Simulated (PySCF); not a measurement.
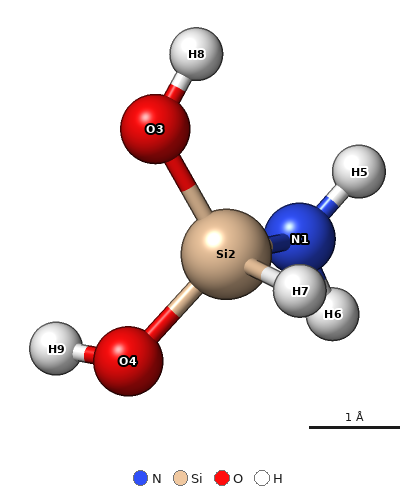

Fig. 1: The structure (ball-and-stick view, seen at a tilt; atoms are numbered from 1 in the order of the input). Bond lengths as drawn: H–N 1.01 Å, H–O 0.95 Å, H–Si 1.46 Å, N–Si 1.73 Å and O–Si 1.62 to 1.63 Å.

**Run report: SiNH$_{5}$O$_{2}$, spin–spin coupling calculation**

- system: SiNH$_{5}$O$_{2}$
- method: PBE0/6-31G indirect spin-spin coupling, non-relativistic, IEF-PCM cyclohexane (PySCF 2.14.0)

The geometry comes from this level: GFN2-xTB. It belongs to a series of runs on one base structure; here: solvent cyclohexane; PBE0/6-31G. Figures and captions count atoms from 1; the log counts them from 0 in places.

### The input
```
{"job": {"kind": "j", "xc": "PBE0", "basis": "6-31G", "solvent": "cyclohexane"}, "charge": 0, "multiplicity": 1}
N      1.287175     0.086207    -0.313320
Si    -0.294428    -0.137821     0.352319
O     -1.205291     1.139343    -0.089238
O     -0.959764    -1.473829    -0.267997
H      1.805706     0.916412    -0.078860
H      1.907374    -0.706319    -0.298070
H     -0.371407    -0.375261     1.786843
H     -0.892741     2.025832     0.054832
H     -1.263064    -1.468571    -1.171688
```

The first line tells a small driver script what to run in PySCF; the rest is the geometry in Å.

Launched with:
```bash
OMP_NUM_THREADS=1 python <driver script> task.json out
```

### Log
```
coarse grid: 7960 points
cycle   1  E = -497.1638603151  dE =  6.557e-01  |g| = 9.823e-01  |ddm| = 2.697e+00
cycle   2  E = -496.9869317035  dE =  1.769e-01  |g| = 1.376e+00  |ddm| = 1.892e+00
cycle   3  E = -497.3517697930  dE = -3.648e-01  |g| = 6.815e-02  |ddm| = 1.181e+00
cycle   4  E = -497.3522756072  dE = -5.058e-04  |g| = 4.815e-02  |ddm| = 9.098e-02
cycle   5  E = -497.3527748266  dE = -4.992e-04  |g| = 2.046e-03  |ddm| = 4.049e-02
cycle   6  E = -497.3527762493  dE = -1.423e-06  |g| = 3.104e-04  |ddm| = 3.581e-03
final grid: 72200 points
cycle   7  E = -497.3078691762  dE = -5.953e-06  |g| = 7.145e-03  |ddm| = 1.093e-02
cycle   8  E = -497.3078566329  dE =  1.254e-05  |g| = 1.064e-02  |ddm| = 1.394e-02
cycle   9  E = -497.3078798148  dE = -2.318e-05  |g| = 2.063e-04  |ddm| = 8.252e-03
cycle  10  E = -497.3078798235  dE = -8.707e-09  |g| = 1.059e-04  |ddm| = 3.104e-04
cycle  11  E = -497.3078798256  dE = -2.114e-09  |g| = 3.084e-05  |ddm| = 1.143e-04
cycle  12  E = -497.3078798258  dE = -2.306e-10  |g| = 1.762e-06  |ddm| = 3.469e-05
```

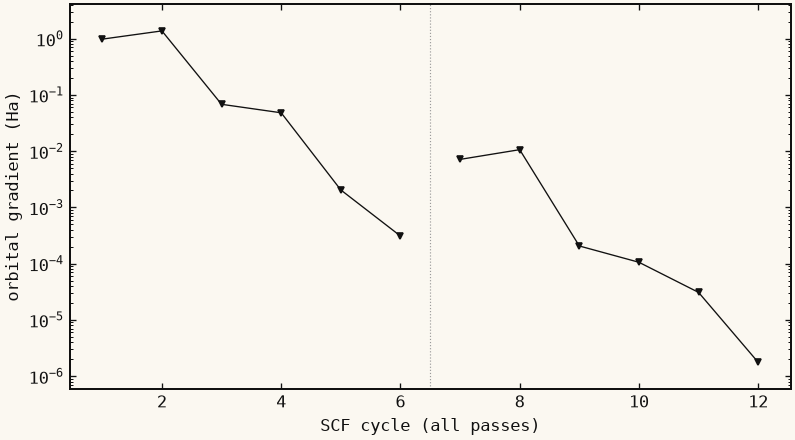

Fig. 2: Convergence of the self-consistent field: orbital gradient against the SCF cycle. The dotted line marks the change from a coarse to the final integration grid. The first 6 cycles use a coarse grid, the final grid takes over at cycle 7, and the field converges after 12 cycles in all.

```
converged SCF energy = -497.3078798258

Indirect spin-spin couplings (Hz)
  i      j    bonds     total        FC       PSO       DSO        SD
  0 N    1 Si   1     18.807    20.805    -2.266     0.048     0.220
  0 N    2 O    2      2.234     2.531    -0.335    -0.009     0.047
  0 N    3 O    2      1.250     1.458    -0.230    -0.011     0.034
  0 N    4 H    1    -70.206   -66.787    -2.770    -0.386    -0.263
  0 N    5 H    1    -70.982   -67.705    -2.646    -0.385    -0.247
  0 N    6 H    2     -6.050    -6.283     0.064     0.155     0.014
  0 N    7 H    3      0.728     0.668    -0.001     0.038     0.024
  0 N    8 H    3      0.725     0.666    -0.025     0.101    -0.017
  1 Si   2 O    1    -16.892   -11.510    -5.705     0.067     0.256
  1 Si   3 O    1    -21.129   -15.021    -6.503     0.067     0.328
  1 Si   4 H    2     -3.661    -4.600     0.724     0.264    -0.049
  1 Si   5 H    2     -0.816    -1.778     0.747     0.240    -0.025
  1 Si   6 H    1   -254.200  -254.868     1.755    -0.548    -0.539
  1 Si   7 H    2     -4.226    -5.236     0.739     0.478    -0.207
  1 Si   8 H    2      3.698     2.366     0.899     0.470    -0.036
  2 O    3 O    2      0.765     1.223    -0.487    -0.016     0.046
  2 O    4 H    3      0.721     0.590     0.041     0.073     0.018
  2 O    5 H    3     -0.844    -1.245     0.061     0.354    -0.014
  2 O    6 H    2     -9.920   -10.286     0.109     0.191     0.066
  2 O    7 H    1    -81.841   -69.807   -11.012    -0.664    -0.358
  2 O    8 H    3      0.686     0.598     0.035     0.035     0.018
  3 O    4 H    3     -2.305    -2.689     0.035     0.359    -0.010
  3 O    5 H    3      0.170     0.139     0.029     0.045    -0.043
  3 O    6 H    2    -24.115   -24.322     0.053     0.099     0.055
  3 O    7 H    3     -0.751    -1.220     0.030     0.448    -0.010
  3 O    8 H    1    -81.480   -70.042   -10.535    -0.668    -0.235
  4 H    5 H    2    -13.764   -12.587     2.382    -4.284     0.724
  4 H    6 H    3     -2.908    -1.880     0.205    -1.259     0.027
  4 H    7 H    4      0.616     0.066    -0.283     0.800     0.033
  4 H    8 H    4     -2.077    -0.324     0.499    -2.241    -0.011
  5 H    6 H    3     -2.797    -1.839     0.184    -1.169     0.028
  5 H    7 H    4     -2.195    -0.435     0.520    -2.269    -0.011
  5 H    8 H    4     -0.700     0.139     0.235    -1.084     0.010
  6 H    7 H    3     -2.514    -1.086     0.242    -1.694     0.025
  6 H    8 H    3      7.757    10.901     0.665    -3.789    -0.020
  7 H    8 H    4     -2.636    -0.527     0.466    -2.550    -0.025
```

### Key numbers

```tsv
quantity	value
outcome	converged
total energy	−497.307880 hartree
HOMO	−7.35 eV
LUMO	1.43 eV
dipole moment	3.57 D
hardware	1 CPU thread, shared host
wall time	5.1 s
peak memory	0.57 GiB
```

Settings chosen away from the usual ones: solvent cyclohexane; PBE0/6-31G.
